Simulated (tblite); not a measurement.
# IPEA1-xTB run of C3H5NS (SMILES [H]/N=C\C1CS1)

Aim: the energy difference between two shapes of C3H5NS at IPEA1-xTB, from 2 runs. 

The calculation is run with tblite 0.8.0.

11 further runs of the same task are left out: 11 set aside as unsound or not needed.

## Step 1: The system as given

C3H5NS: 10 atoms, total charge 0, spin state singlet. As SMILES, `[H]/N=C\C1CS1`. The coordinates come from a GFN2-xTB relaxation. This is one conformer, not always the lowest.

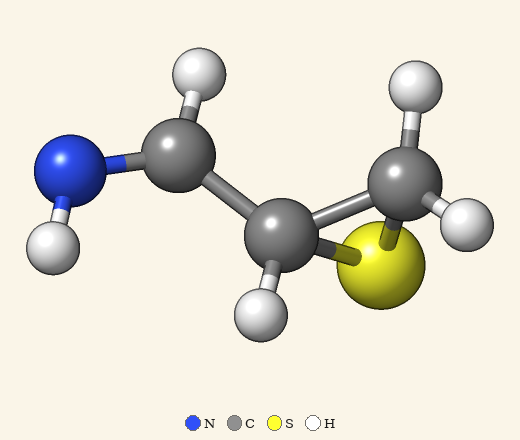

Viewed from a chosen angle; nitrogen blue, carbon grey, sulfur yellow, hydrogen white.

## Step 2: The response to a field at IPEA1-xTB

job.py reads:

```python
import json
import numpy as np
from tblite.interface import Calculator
from tblite.library import ffi

symbols = ["N", "C", "C", "C", "S", "H", "H", "H", "H", "H"]
numbers = np.array([7, 6, 6, 6, 16, 1, 1, 1, 1, 1])
positions = np.array([
    [-0.384110, 0.891050, 2.025180],
    [0.161410, 0.674310, 0.917810],
    [-0.386440, -0.093310, -0.216360],
    [0.536510, -0.781630, -1.159370],
    [-0.217340, 0.691500, -1.849830],
    [-1.314010, 0.487400, 2.141240],
    [1.147180, 1.104120, 0.760070],
    [-1.361750, -0.543250, -0.048750],
    [0.217580, -1.719200, -1.594650],
    [1.600980, -0.710980, -0.975350],
]) / 0.5291772  # angstrom to bohr

def dipole(field):
    calc = Calculator("IPEA1-xTB", numbers, positions, charge=0, uhf=0)
    calc.set("verbosity", 0)
    calc.set("accuracy", 0.01)
    calc.add("electric-field", ffi.new("double[3]", list(field)))
    return calc.singlepoint()

F = 0.0005  # field step, atomic units
res = dipole([0.0, 0.0, 0.0])
alpha = np.array([(dipole(F * v).get('dipole') - dipole(-F * v).get('dipole')) / (2 * F) for v in np.eye(3)])
print(f"E = {res.get('energy'):.8f} Eh")
print("polarizability tensor (bohr^3)")
for row in alpha:
    print("".join(f"{v:12.4f}" for v in row))
w = np.linalg.eigvalsh((alpha + alpha.T) / 2)
print("principal values", np.round(w, 3), " isotropic %.3f" % w.mean())
out = {k: np.asarray(res.get(k)).tolist() for k in ("energy", "gradient", "charges", "dipole", "orbital-energies", "orbital-occupations")}
out.update(symbols=symbols, positions=(positions * 0.529177210903).tolist(), alpha=alpha.tolist())
json.dump(out, open("results.json", "w"))
```

On the command line:

```
python job.py
```

Log:

```text
E = -17.55331475 Eh
polarizability tensor (bohr^3)
     42.9683     -2.2635     -6.6435
     -2.2635     42.8630      0.4638
     -6.6434      0.4640     67.0274
principal values [39.822 44.257 68.78 ]  isotropic 50.953
```

Wall time 0.14 s (1 thread of Intel Xeon 6975P-C (Granite Rapids), shared host).

## Step 3: The distorted shape

calc.py reads:

```python
import json
import numpy as np
from tblite.interface import Calculator
from tblite.library import ffi

symbols = ["N", "C", "C", "C", "S", "H", "H", "H", "H", "H"]
numbers = np.array([7, 6, 6, 6, 16, 1, 1, 1, 1, 1])
positions = np.array([
    [-0.316090, 0.840017, 2.067897],
    [0.069371, 0.627658, 0.853733],
    [-0.365718, -0.167122, -0.214073],
    [0.525133, -0.762540, -1.239020],
    [-0.248549, 0.754332, -1.886505],
    [-1.305797, 0.396497, 2.009522],
    [1.118939, 1.137222, 0.816385],
    [-1.235836, -0.517825, -0.025138],
    [0.275352, -1.738038, -1.653750],
    [1.573528, -0.735640, -0.917127],
]) / 0.5291772

def dipole(field):
    calc = Calculator("IPEA1-xTB", numbers, positions, charge=0, uhf=0)
    calc.set("verbosity", 0)
    calc.set("accuracy", 0.01)
    calc.add("electric-field", ffi.new("double[3]", list(field)))
    return calc.singlepoint()

F = 0.0005  # field step, atomic units
sp = dipole([0.0, 0.0, 0.0])
alpha = np.array([(dipole(F * v).get('dipole') - dipole(-F * v).get('dipole')) / (2 * F) for v in np.eye(3)])
print(f"E = {sp.get('energy'):.8f} Eh")
print("polarizability tensor (bohr^3)")
for row in alpha:
    print("".join(f"{v:12.4f}" for v in row))
w = np.linalg.eigvalsh((alpha + alpha.T) / 2)
print("principal values", np.round(w, 3), " isotropic %.3f" % w.mean())
out = {k: np.asarray(sp.get(k)).tolist() for k in ("energy", "gradient", "charges", "dipole", "orbital-energies", "orbital-occupations")}
out.update(symbols=symbols, positions=(positions * 0.529177210903).tolist(), alpha=alpha.tolist())
json.dump(out, open("results.json", "w"))
```

On the command line:

```
python calc.py
```

Log:

```text
E = -17.49728550 Eh
polarizability tensor (bohr^3)
     42.7282     -2.3809     -5.4870
     -2.3809     44.5283     -0.4443
     -5.4870     -0.4441     76.9291
principal values [40.437 45.961 77.788]  isotropic 54.729
```

Wall time 0.14 s (1 thread of Intel Xeon 6975P-C (Granite Rapids), shared host).

## Step 4: What came out

Level: IPEA1-xTB.

| quantity | value |
| --- | --- |
| first shape: total energy | -17.55331 Eh |
| first shape: dipole moment | 3.17 D |
| first shape: HOMO energy | -10.94 eV |
| first shape: LUMO energy | -6.90 eV |
| first shape: HOMO–LUMO gap | 4.04 eV |
| first shape: largest force on an atom | 0.931 eV/Å |
| first shape: mean static polarisability | 51.0 bohr³ |
| distorted shape: total energy | -17.49729 Eh |
| distorted shape: dipole moment | 3.68 D |
| distorted shape: HOMO energy | -11.12 eV |
| distorted shape: LUMO energy | -7.53 eV |
| distorted shape: HOMO–LUMO gap | 3.59 eV |
| distorted shape: largest force on an atom | 8.817 eV/Å |
| distorted shape: mean static polarisability | 54.7 bohr³ |
| energy change with the atoms displaced | 1.525 eV |

With the atoms displaced the energy rises by 1.52 eV (147 kJ/mol). The first shape isn't relaxed at this level, so the change isn't measured from a minimum. The largest force (first shape) is 0.93 eV/Å: the shape isn't a stationary point for this species at this level.
